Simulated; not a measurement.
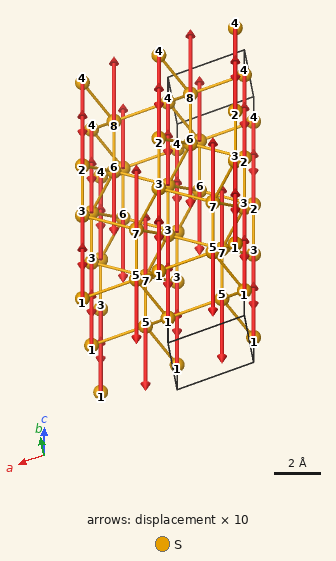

A relaxation of solid S (built on the C_194 type) (coarse preliminary run). The starting structure is drawn; red arrows show the displacements (the part carried along by the change of the cell is left out), 10 times their true length.

Style: ball-and-stick. Shown: the cell of the calculation, repeated 2 × 2 × 1 with one cell outlined, from a free direction.

Case: C type (P6_3/mmc, No. 194).

These are results of an electronic-structure code, DFT PBE, scalar-relativistic, plane waves, PAW, not measurements. (plane-wave cutoff 420 eV; k-point mesh 6 × 6 × 2; occupations gaussian; smearing width 0.1 eV; no spin polarisation; cell and atoms relaxed; force threshold 0.04 eV/Å; at most 70 steps)

Q: Describe the change and its energy.

A: After 15 accepted moves (17 points after the start) the energy has fallen by 411 meV per atom. Largest force component: 0.69 eV/Å at the start, 0.0049 eV/Å at the end. Pressure: −0.75 GPa at the start and 0.04 GPa at the end. At 2 points the geometry stayed and the basis and grid were re-selected for the new cell (energy shift of 7.9 meV per atom at most each time). The largest moves relative to the cell, 0.33 Å, are those of S5, S6, S7 and S8. S7 goes along +c. The volume changes by +27.7 %, with a = b 4.123 → 3.899 Å (−5.4 %), c 13.465 → 19.221 Å (+42.7 %). Near-neighbour distances that change, for instance: S5–S7 2.525 → 4.263 Å, S1–S4 2.525 → 4.172 Å, S1–S5 2.525 → 2.327 Å. Bonds break: S1–S4 (2.52 → 4.17 Å), S2–S3 (2.52 → 4.17 Å), S5–S7 (2.52 → 4.26 Å), S6–S8 (2.52 → 4.26 Å). Among the angles between lasting bonds that change: S6–S2–S6 109.5° → 113.8°. The space group stays P6_3/mmc (No. 194).

Time and hardware: the PBE cell relaxation behind this (8 atoms in its input) took 1.7 min (wall time) on one thread (processor not recorded). The program was a development build.
